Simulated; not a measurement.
Run report: TaHBrCl4F, geometry relaxation

System: TaHBrCl4F.
Method: RKS PBE/def2-SVP.

The input holds or restrains some coordinates. It belongs to a series of runs on one base structure; here: pulled along the bonds that form and break, towards end B. Figures and captions count atoms from 1; the log counts them from 0 in places.

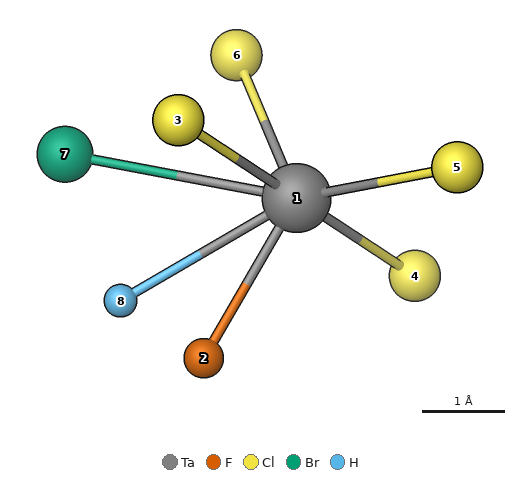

Fig. 1: The starting structure (ball-and-stick view, seen at a tilt; atoms are numbered from 1 in the order of the input). Sticks mark near contacts.

Input file
```yaml
crystal:
  periodic: [false, false, false]
  atoms:
    - { symbol: Ta, position_ang: [0.0, 0.0, 0.0] }
    - { symbol: F, position_ang: [2.28, 0.0, 0.0] }
    - { symbol: Cl, position_ang: [0.0, 0.0, 2.47] }
    - { symbol: Cl, position_ang: [0.0, 0.0, -2.47] }
    - { symbol: Cl, position_ang: [-1.235, 2.139, 0.0] }
    - { symbol: Cl, position_ang: [-1.235, -2.139, 0.0] }
    - { symbol: Br, position_ang: [0.9302, -2.3695, 1.4909] }
    - { symbol: H, position_ang: [2.1654, -1.0753, 0.6766] }
basis:
  gaussian: { orbitals: def2-SVP }
hamiltonian:
  xc: pbe
relax:
  f_tol: 0.15
  max_steps: 25
  restrain:
    - { distance: [0, 6], at: 2.65, k: 30.0 }
    - { distance: [7, 1], at: 0.92, k: 30.0 }
    - { distance: [0, 1], at: 3.13, k: 30.0 }
    - { distance: [7, 6], at: 2.75, k: 30.0 }
```

Hardware: 4 threads of Intel Xeon @ 2.50GHz (Skylake/Cascade Lake), 12 GiB of memory available, shared host.

Command:
```bash
dft run input.yaml --threads 4 --pin off --max-ram 5120MiB --backend cpu --events-out ev --progress --plain --runs-dir out
```

Output
```
The last accepted step is kept in [file] (removed where the run ends without a failure and the disk answers)
Engine: dft, x86_64-unknown-linux-gnu
Functional definition: PBE
  parameter kappa = 0.804
  parameter beta = 0.06672455060314922
  exchange = pbe_x(kappa = kappa, mu = beta*pi^2/3)
  correlation = pbe_c(beta = beta)
1635 factors; their error is unknown
mean field evaluation 1: about -124361.2700 eV, gradient 4.8e1 eV
mean field evaluation 2: about -124055.6635 eV, gradient 2.9e2 eV
mean field evaluation 4: about -124336.2042 eV, gradient 1.0e2 eV
mean field evaluation 8: about -124367.4984 eV, gradient 5.5e-2 eV
mean field evaluation 16: about -124352.7541 eV, gradient 5.1e1 eV
mean field evaluation 32: about -124360.5108 eV, gradient 1.7e1 eV
mean field -124367.36767400 eV, -4570.4164627898 hartree, gradient 2.4e-5 eV, S^2 0.000000; 3 other end points of the search recorded, 0 dependent functions left out
the calculation of the forces begins
reference -124367.36773550 eV, -4570.4164650499 hartree; 63, 63 occupied and 92, 92 virtual orbitals, 1635 factors
relax step   1: F+E_penalty+E_count = -124367.36767400 eV  Δ(F+E_penalty+E_count) = +0.000e0 eV  max|allowed force component| = 4.264e0 eV/Å  E_restraint = 23.31275848 eV  max|allowed force component, restraints' pulls added| = 2.478e1 eV/Å  Δτ_max = 0.0000 Å  (164 SCF iters, accepted)
  distance Ta 0 - Br 6 = 2.9500 Å
  distance H 7 - F 1 = 1.2756 Å
  distance Ta 0 - F 1 = 2.2800 Å
  distance H 7 - Br 6 = 1.9656 Å
these checks for a lower state are left out or cut short: starts, cluster_reference, orbital_swaps, neighbouring_geometries, increment
1635 factors; their error is unknown
mean field -124367.49558809 eV, -4570.4211635462 hartree, gradient 1.8e-5 eV, S^2 0.000000; 0 other end points of the search recorded, 0 dependent functions left out
[... from here on the field's lines of each further geometry are left out, up to the last ...]
relax step   2: F+E_penalty+E_count = -124367.49558809 eV  Δ(F+E_penalty+E_count) = -1.279e-1 eV  max|allowed force component| = 3.448e0 eV/Å  E_restraint = 9.51035965 eV  max|allowed force component, restraints' pulls added| = 1.573e1 eV/Å  Δτ_max = 0.1946 Å  (46 SCF iters, accepted)
relax step   3: F+E_penalty+E_count = -124367.58952874 eV  Δ(F+E_penalty+E_count) = -9.394e-2 eV  max|allowed force component| = 3.220e0 eV/Å  E_restraint = 2.42796404 eV  max|allowed force component, restraints' pulls added| = 7.421e0 eV/Å  Δτ_max = 0.1946 Å  (47 SCF iters, accepted)
relax step   4: F+E_penalty+E_count = -124368.49800272 eV  Δ(F+E_penalty+E_count) = -9.085e-1 eV  max|allowed force component| = 2.752e0 eV/Å  E_restraint = 0.36711373 eV  max|allowed force component, restraints' pulls added| = 2.752e0 eV/Å  Δτ_max = 0.1950 Å  (46 SCF iters, accepted)
relax step   5: F+E_penalty+E_count = -124369.40087823 eV  Δ(F+E_penalty+E_count) = -9.029e-1 eV  max|allowed force component| = 1.914e0 eV/Å  E_restraint = 0.05347499 eV  max|allowed force component, restraints' pulls added| = 1.914e0 eV/Å  Δτ_max = 0.1950 Å  (44 SCF iters, accepted)
relax step   6: F+E_penalty+E_count = -124370.06915549 eV  Δ(F+E_penalty+E_count) = -6.683e-1 eV  max|allowed force component| = 1.013e0 eV/Å  E_restraint = 0.01524997 eV  max|allowed force component, restraints' pulls added| = 1.013e0 eV/Å  Δτ_max = 0.1949 Å  (38 SCF iters, accepted)
relax step   7: F+E_penalty+E_count = -124370.52703491 eV  Δ(F+E_penalty+E_count) = -4.579e-1 eV  max|allowed force component| = 8.164e-1 eV/Å  E_restraint = 0.01162524 eV  max|allowed force component, restraints' pulls added| = 8.164e-1 eV/Å  Δτ_max = 0.1998 Å  (36 SCF iters, accepted)
relax step   8: F+E_penalty+E_count = -124370.89531892 eV  Δ(F+E_penalty+E_count) = -3.683e-1 eV  max|allowed force component| = 7.146e-1 eV/Å  E_restraint = 0.01014024 eV  max|allowed force component, restraints' pulls added| = 4.826e-1 eV/Å  Δτ_max = 0.1948 Å  (37 SCF iters, accepted)
relax step   9: F+E_penalty+E_count = -124371.09033001 eV  Δ(F+E_penalty+E_count) = -1.950e-1 eV  max|allowed force component| = 7.326e-1 eV/Å  E_restraint = 0.01077710 eV  max|allowed force component, restraints' pulls added| = 2.881e-1 eV/Å  Δτ_max = 0.2000 Å  (37 SCF iters, accepted)
relax step  10: F+E_penalty+E_count = -124371.17885743 eV  Δ(F+E_penalty+E_count) = -8.853e-2 eV  max|allowed force component| = 7.139e-1 eV/Å  E_restraint = 0.01177925 eV  max|allowed force component, restraints' pulls added| = 1.858e-1 eV/Å  Δτ_max = 0.2000 Å  (35 SCF iters, accepted)
relax step  11: F+E_penalty+E_count = -124371.20447171 eV  Δ(F+E_penalty+E_count) = -2.561e-2 eV  max|allowed force component| = 6.844e-1 eV/Å  E_restraint = 0.01430927 eV  max|allowed force component, restraints' pulls added| = 1.195e-1 eV/Å  Δτ_max = 0.2000 Å  (37 SCF iters, accepted)
relax step  12: F+E_penalty+E_count = -124371.21352127 eV  Δ(F+E_penalty+E_count) = -9.050e-3 eV  max|allowed force component| = 7.771e-1 eV/Å  E_restraint = 0.01653355 eV  max|allowed force component, restraints' pulls added| = 4.859e-1 eV/Å  Δτ_max = 0.1951 Å  (35 SCF iters, accepted)
relax step  13: F+E_penalty+E_count = -124371.22296367 eV  Δ(F+E_penalty+E_count) = -9.442e-3 eV  max|allowed force component| = 7.020e-1 eV/Å  E_restraint = 0.01501942 eV  max|allowed force component, restraints' pulls added| = 1.717e-1 eV/Å  Δτ_max = 0.1690 Å  (37 SCF iters, accepted)
the calculation of the forces begins
reference -124371.22563955 eV, -4570.5582404089 hartree; 63, 63 occupied and 92, 92 virtual orbitals, 1635 factors
relax step  14: F+E_penalty+E_count = -124371.22557570 eV  Δ(F+E_penalty+E_count) = -2.612e-3 eV  max|allowed force component| = 9.090e-1 eV/Å  E_restraint = 0.01605996 eV  max|allowed force component, restraints' pulls added| = 1.011e-1 eV/Å  Δτ_max = 0.0795 Å  (32 SCF iters, accepted)
  distance Ta 0 - Br 6 = 2.6236 Å
  distance H 7 - F 1 = 0.9349 Å
  distance Ta 0 - F 1 = 3.1182 Å
  distance H 7 - Br 6 = 2.7463 Å
1635 factors; their error is unknown
mean field evaluation 160: about -124370.5660 eV, gradient 1.8e1 eV
```

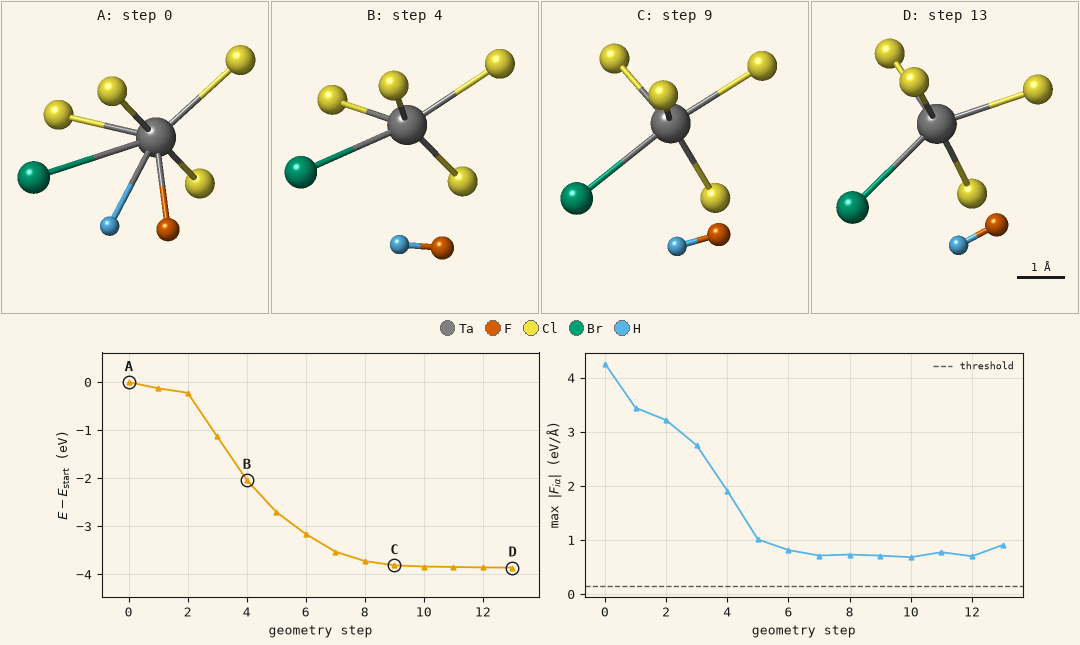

Fig. 2: Frames of the restrained relaxation (ball-and-stick view, seen at a tilt) above the curves, on which the letters mark them (the first geometry is step 0 here and step 1 in the log).

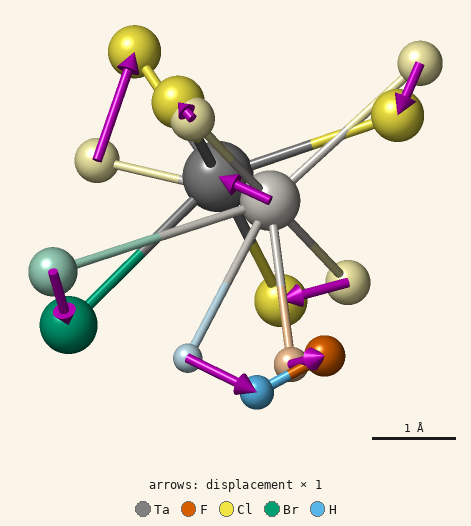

Fig. 3: Start (faint) and end (solid) with the displacements as pink arrows, at true length (ball-and-stick view, seen at a tilt). The two geometries are laid on each other by the best rigid fit. Cl6 moves most after the best rigid fit: 1.43 Å. By element the largest moves are Cl 1.43 Å, H 1.02 Å, Br 0.91 Å, Ta 0.72 Å, F 0.69 Å. Distances before and after: Ta1–F2 2.280 → 3.118 Å, Ta1–H8 2.511 → 3.246 Å, F2–H8 1.276 → 0.935 Å, Ta1–Br7 2.950 → 2.624 Å. New bonds form: F2–H8 (1.28 → 0.93 Å). Bonds break: Ta1–F2 (2.28 → 3.12 Å). Among the angles that change: Cl6–Ta1–Br7 57.5° → 106.2°, Cl4–Ta1–Br7 120.4° → 86.2°, Cl3–Ta1–Br7 59.6° → 85.7°. Over 13 geometry steps the energy falls by 3.858 eV. The largest force component goes from 4.3 to 0.91 eV/Å. (Atoms are counted from 1 in the order of the input.)

```
mean field -124371.22557570 eV, -4570.5582380625 hartree, gradient 1.4e-5 eV, S^2 0.000000; 1 other end points of the search recorded, 0 dependent functions left out
the calculation of the forces begins
reference -124371.22563955 eV, -4570.5582404089 hartree; 63, 63 occupied and 92, 92 virtual orbitals, 1635 factors
Total energy: -124371.22563955 eV, -4570.5582404089 hartree
Atom 0 at    -0.414760    -0.545747     0.221779 Å, force     0.909039    -0.389044     0.109083 eV/Å
Atom 1 at     2.506598     0.542851     0.285672 Å, force    -0.427646     0.198198    -0.065955 eV/Å
Atom 2 at    -0.228023    -0.064487     2.496152 Å, force    -0.015737    -0.009847     0.009946 eV/Å
Atom 3 at     0.189638    -0.806442    -2.017315 Å, force    -0.006566    -0.028597     0.031487 eV/Å
Atom 4 at    -0.682377     1.719845    -0.175684 Å, force    -0.027671    -0.058201     0.009600 eV/Å
Atom 5 at    -2.494894    -1.430639     0.165778 Å, force    -0.039805    -0.009387     0.010268 eV/Å
Atom 6 at     1.216453    -2.541310     0.711724 Å, force    -0.462734     0.696858    -0.181147 eV/Å
Atom 7 at     2.812965    -0.318872     0.479394 Å, force     0.071121    -0.399980     0.076719 eV/Å
Dipole moment:    -0.040737    -0.115210     0.021476 e Å
```

Trajectory as extended XYZ (Å, eV, eV/Å), 14 frames, from step=1 to step=14
```
8
Properties=species:S:1:pos:R:3:forces:R:3 step=1 energy=-124367.36767
Ta    0.0000    0.0000    0.0000   -0.5576  -1.4096   0.6175
F     2.2800    0.0000    0.0000   -2.1964  -1.3591   0.8853
Cl    0.0000    0.0000    2.4700   -0.8218   2.5385  -0.9486
Cl    0.0000    0.0000   -2.4700    0.3001  -0.0136   1.8703
Cl   -1.2350    2.1390    0.0000    1.0663  -1.8815   0.0594
Cl   -1.2350   -2.1390    0.0000   -1.6069   2.5247  -1.7464
Br    0.9302   -2.3695    1.4909    4.2636  -0.6917  -0.6296
H     2.1654   -1.0753    0.6766   -0.4473   0.2922  -0.1079
8
Properties=species:S:1:pos:R:3:forces:R:3 step=2 energy=-124367.49559
Ta   -0.1516   -0.0904    0.0526   -0.0493  -0.5413  -0.1590
F     2.4390   -0.0253    0.0163   -1.8946  -2.2990   1.5113
Cl   -0.0121    0.0320    2.4625   -0.7324   2.3091  -0.6286
Cl    0.0028   -0.0009   -2.4428    0.3123  -0.1211   2.0225
Cl   -1.2230    2.1152    0.0012    0.6581  -1.7310   0.1532
Cl   -1.2649   -2.1175   -0.0230   -2.1099   1.7995  -1.5808
Br    0.8363   -2.4165    1.5075    3.4478  -1.1036  -0.2325
H     2.2793   -0.9413    0.5933    0.3679   1.6874  -1.0862
8
Properties=species:S:1:pos:R:3:forces:R:3 step=3 energy=-124367.58953
Ta   -0.2770   -0.1882    0.1032    0.9939   1.4775  -0.6293
F     2.5798   -0.0499    0.0347   -0.6441   1.5329  -0.8862
Cl   -0.0252    0.0743    2.4558   -0.6067   2.0613  -0.2930
Cl    0.0098   -0.0055   -2.4002    0.2770  -0.2645   2.1377
Cl   -1.2154    2.0816    0.0058    0.3645  -1.6681   0.2048
Cl   -1.3186   -2.0990   -0.0516   -3.2199  -0.1078  -1.5723
Br    0.7490   -2.4442    1.5057    2.8824  -1.1686  -0.1047
H     2.4032   -0.8138    0.5140   -0.0470  -1.8626   1.1431
8
Properties=species:S:1:pos:R:3:forces:R:3 step=4 energy=-124368.49800
Ta   -0.3230   -0.2636    0.1528    0.9169   0.5321  -0.5822
F     2.7024   -0.0014    0.0119   -0.4507   1.6150  -0.9069
Cl   -0.0561    0.1899    2.4526   -0.2840   1.3022  -0.1464
Cl    0.0305   -0.0272   -2.2800    0.3564  -0.3134   1.7540
Cl   -1.2041    1.9878    0.0212    0.0886  -1.2530   0.1799
Cl   -1.4982   -2.1110   -0.1265   -2.7524   0.2301  -1.2026
Br    0.7134   -2.4552    1.4498    2.2312  -0.2077  -0.2616
H     2.5407   -0.7643    0.4856   -0.1061  -1.9053   1.1657
8
Properties=species:S:1:pos:R:3:forces:R:3 step=5 energy=-124369.40088
Ta   -0.3312   -0.3298    0.1722    0.7232   0.0090  -0.1343
F     2.7424    0.0438   -0.0075   -0.6051   0.3419  -0.1284
Cl   -0.0674    0.2657    2.4411   -0.1825   0.8288  -0.0364
Cl    0.0674   -0.0533   -2.1721    0.4993  -0.3300   1.0832
Cl   -1.2038    1.9009    0.0345   -0.0818  -0.9233   0.0787
Cl   -1.6774   -2.0795   -0.1964   -1.9141   0.4408  -0.5603
Br    0.7417   -2.4449    1.4155    1.4570   0.2203  -0.6704
H     2.6339   -0.7477    0.4802    0.1039  -0.5874   0.3678
8
Properties=species:S:1:pos:R:3:forces:R:3 step=6 energy=-124370.06916
Ta   -0.3373   -0.3715    0.1915    0.3695  -0.4136   0.1468
F     2.7376    0.0697   -0.0100   -0.5224   0.3938  -0.1410
Cl   -0.0805    0.3276    2.4383   -0.0316   0.2985  -0.0384
Cl    0.1458   -0.0977   -2.0884    0.5445  -0.3175   0.5960
Cl   -1.2328    1.8198    0.0357   -0.2127  -0.5542  -0.0738
Cl   -1.8571   -2.0074   -0.2190   -1.0131   0.6760  -0.0527
Br    0.8039   -2.4575    1.3441    0.7918   0.4884  -0.7922
H     2.7261   -0.7277    0.4753    0.0740  -0.5715   0.3553
8
Properties=species:S:1:pos:R:3:forces:R:3 step=7 energy=-124370.52704
Ta   -0.3525   -0.3920    0.1730    0.4871  -0.4388   0.4620
F     2.7185    0.1590    0.1182   -0.4211   0.2895  -0.1385
Cl    0.1033    0.3508    2.3722   -0.0370   0.1808  -0.1503
Cl    0.2605   -0.1769   -2.0552    0.4346  -0.2689   0.4073
Cl   -1.3318    1.7362    0.0019   -0.2371  -0.3881  -0.0766
Cl   -2.0110   -1.9039   -0.1445   -0.8164   0.5634  -0.0345
Br    0.8055   -2.5254    1.1980    0.5323   0.5409  -0.7281
H     2.7131   -0.6927    0.5039    0.0576  -0.4788   0.2586
8
Properties=species:S:1:pos:R:3:forces:R:3 step=8 energy=-124370.89532
Ta   -0.3673   -0.3986    0.1978    0.4303  -0.7146   0.4034
F     2.6992    0.1748    0.1161   -0.3038   0.0449   0.0427
Cl    0.1249    0.3638    2.3715   -0.0187   0.0509  -0.1783
Cl    0.3763   -0.2521   -1.9802    0.2794  -0.1593   0.2420
Cl   -1.4231    1.6688   -0.0322   -0.1587  -0.1640  -0.0882
Cl   -2.1545   -1.7774   -0.1077   -0.3109   0.4293   0.1224
Br    0.8663   -2.5575    1.0750    0.0910   0.6815  -0.6261
H     2.7838   -0.6665    0.5272   -0.0085  -0.1688   0.0822
8
Properties=species:S:1:pos:R:3:forces:R:3 step=9 energy=-124371.09033
Ta   -0.3778   -0.4257    0.2073    0.4629  -0.6582   0.2563
F     2.6718    0.2465    0.1727   -0.2453   0.1510   0.0132
Cl    0.1625    0.3284    2.3450   -0.0174   0.0336  -0.0199
Cl    0.4734   -0.3352   -1.9261    0.1209  -0.1216   0.0383
Cl   -1.4166    1.6365   -0.1093   -0.0590  -0.0573  -0.0417
Cl   -2.2679   -1.6751    0.0214   -0.1906   0.1941   0.0812
Br    0.9075   -2.6142    0.9015   -0.0938   0.7326  -0.4244
H     2.7527   -0.6060    0.5551    0.0222  -0.2744   0.0970
8
Properties=species:S:1:pos:R:3:forces:R:3 step=10 energy=-124371.17886
Ta   -0.3957   -0.4634    0.2095    0.4691  -0.5085   0.2187
F     2.6263    0.3292    0.2586   -0.2577   0.2258  -0.0330
Cl    0.1114    0.2523    2.3582   -0.0143  -0.0233  -0.0021
Cl    0.4878   -0.4564   -1.9176    0.0221  -0.0395  -0.1086
Cl   -1.3135    1.6462   -0.1939    0.0564  -0.0831  -0.0009
Cl   -2.3765   -1.5762    0.1571    0.0135   0.0471   0.0338
Br    0.9928   -2.6317    0.7348   -0.3083   0.7139  -0.1885
H     2.7729   -0.5447    0.5607    0.0192  -0.3324   0.0807
8
Properties=species:S:1:pos:R:3:forces:R:3 step=11 energy=-124371.20447
Ta   -0.4077   -0.4978    0.2082    0.6124  -0.4224   0.1678
F     2.5770    0.4079    0.3095   -0.3388   0.2612  -0.0802
Cl    0.0253    0.1522    2.3979   -0.0267  -0.0420  -0.0235
Cl    0.4053   -0.5770   -1.9616   -0.0147  -0.0338  -0.0297
Cl   -1.1181    1.6831   -0.2156    0.0446  -0.0988   0.0221
Cl   -2.4303   -1.5259    0.1970    0.0704   0.0362   0.0040
Br    1.0690   -2.6134    0.6917   -0.3828   0.6844  -0.1381
H     2.7851   -0.4740    0.5404    0.0357  -0.3849   0.0776
8
Properties=species:S:1:pos:R:3:forces:R:3 step=12 energy=-124371.21352
Ta   -0.4128   -0.5200    0.2101    0.7771  -0.2493   0.0774
F     2.5383    0.4870    0.3418   -0.3356  -0.0094  -0.0443
Cl   -0.0812    0.0373    2.4509   -0.0385  -0.0240  -0.1244
Cl    0.3184   -0.7144   -2.0023   -0.1036   0.0517   0.1437
Cl   -0.9268    1.7215   -0.2172    0.1004  -0.3065   0.0575
Cl   -2.4678   -1.4687    0.2094    0.0482   0.0052  -0.0227
Br    1.1394   -2.5853    0.6752   -0.4277   0.6856  -0.1088
H     2.7982   -0.4023    0.4996   -0.0204  -0.1532   0.0217
8
Properties=species:S:1:pos:R:3:forces:R:3 step=13 energy=-124371.22296
Ta   -0.4072   -0.5290    0.2202    0.7020  -0.6485   0.1311
F     2.5286    0.5212    0.3006   -0.4798   0.3605  -0.1001
Cl   -0.2007   -0.0334    2.4784    0.0265   0.0286   0.1717
Cl    0.2136   -0.7756   -2.0046    0.0593  -0.0332  -0.1364
Cl   -0.7610    1.7134   -0.1857   -0.0121   0.1453  -0.0205
Cl   -2.4771   -1.4440    0.1729    0.0019   0.0099   0.0092
Br    1.1924   -2.5504    0.7061   -0.4063   0.6820  -0.1583
H     2.8169   -0.3470    0.4796    0.1086  -0.5446   0.1032
8
Properties=species:S:1:pos:R:3:forces:R:3 step=14 energy=-124371.22558
Ta   -0.4148   -0.5457    0.2218    0.9090  -0.3890   0.1091
F     2.5066    0.5429    0.2857   -0.4276   0.1982  -0.0660
Cl   -0.2280   -0.0645    2.4962   -0.0157  -0.0098   0.0099
Cl    0.1896   -0.8064   -2.0173   -0.0066  -0.0286   0.0315
Cl   -0.6824    1.7198   -0.1757   -0.0277  -0.0582   0.0096
Cl   -2.4949   -1.4306    0.1658   -0.0398  -0.0094   0.0103
Br    1.2165   -2.5413    0.7117   -0.4627   0.6969  -0.1811
H     2.8130   -0.3189    0.4794    0.0711  -0.4000   0.0767
```

Results in brief

| quantity | value |
| --- | --- |
| outcome | converged under the restraints of the input |
| total energy | −124371.2256 eV |
| mean-field energy | −124371.2256 eV |
| largest force (length of the vector) at the end, held atoms and coordinates included | 0.995 eV/Å |
| wall time | 43 s (CPU time 2.6 min) |
| peak memory | 0.31 GiB |
